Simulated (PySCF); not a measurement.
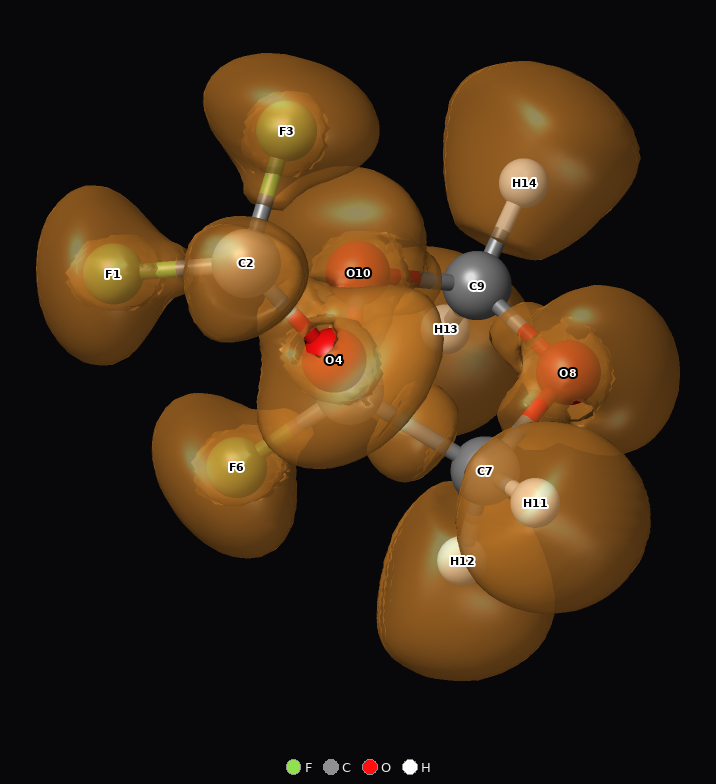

Figure 1: C$_{4}$H$_{4}$F$_{3}$O$_{3}$ (doublet). Isosurface of the electron localisation function at 0.75 (orange), seen at an oblique angle. Only the valence region is drawn (cores and ρ < 0.01 e/Å³ removed).

Geometry: GFN2-xTB.

The calculation used UKS B3LYP, pcH-1 on C F H O, non-relativistic, mean-field spin-orbit, GIAO (PySCF 2.14.0, density-fitted response routines).

Input

```
{"job": {"kind": "epr", "basis": "pcH-1"}, "charge": 0, "multiplicity": 2}
F      2.979741     0.963840     0.365819
C      2.414319     0.226145    -0.590674
F      2.201429     0.991105    -1.668625
O      1.469495    -0.634296    -0.257013
C      0.311072    -0.190845     0.434448
F      0.679288     0.005009     1.738393
C     -0.814862    -1.240820     0.335831
O     -1.739425    -0.624131    -0.521592
C     -1.581107     0.744101    -0.327425
O     -0.196963     0.957190    -0.091270
H     -0.470856    -2.173092    -0.108040
H     -1.228079    -1.410763     1.338530
H     -2.149331     1.102102     0.548618
H     -1.875399     1.283982    -1.229121
```

Run with:

```sh
OMP_NUM_THREADS=1 python probes_run.py task.json out
```

Q: Identify the bonds, lone pairs and shells in this picture.

A: The ELF exceeds this value in one region between bonded C–C atoms (shared pairs), four regions around hydrogen nuclei, three regions on F in which the atom's valence shell and bonds are merged, three regions on O in which the atom's valence shell and bonds are merged and one lobe on C, pointing away from the bonds (non-bonding electrons). Profiles from the grid: C–O (1.32 Å): the ELF peaks at about 0.90 between the atoms; a polar covalent bond. C–F (1.33 Å): the ELF peaks at about 0.85 between the atoms: a shared but strongly polarised pair.

Timing: the PySCF run behind this (14 atoms in its input) took 2.9 min of wall time on one thread of AMD EPYC, with a peak memory of 1 GiB. The host was shared with other jobs.
